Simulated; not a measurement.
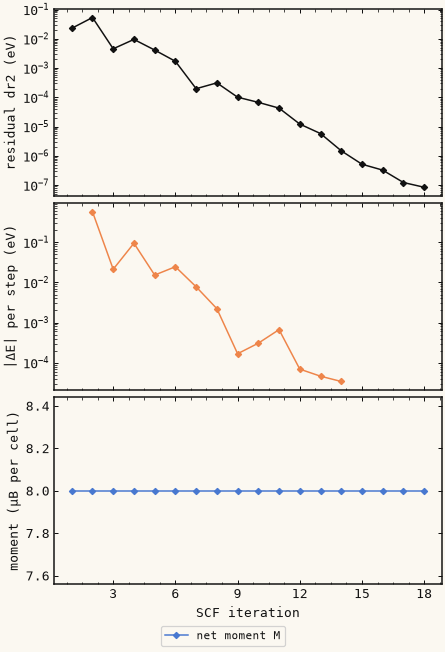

The plot shows the SCF iterations of a calculation: density residual dr2, step-to-step change of the Harris–Foulkes energy, magnetic moments. The run starts from the density of an earlier run. Energy differences below 3 × 10⁻⁶ eV aren't drawn. dr2 is the charge part; the magnetisation has a residual of its own.

The run: Sr2CoReO6 (slab, 10 atoms in the cell), by the program, DFT, PAW plane waves, r2SCAN; cutoff 500 eV, 4×4×1 k-mesh, cold smearing of 0.0664 eV, collinear spins.

### Was self-consistency reached?

It converged, after 18 iterations. The residual falls unevenly and jumps up by a factor of two or more twice on the way down. The program keeps the magnetisation out of the quasi-Newton mixer until iteration 7 and then restarts the mixer with it.

### What happens to the magnetisation?

The net moment stays at 8.0 μB per cell.

The run behind this (10 atoms in its input) took 3.1 min (wall time) on 2 threads (processor not recorded). The program was a development build.
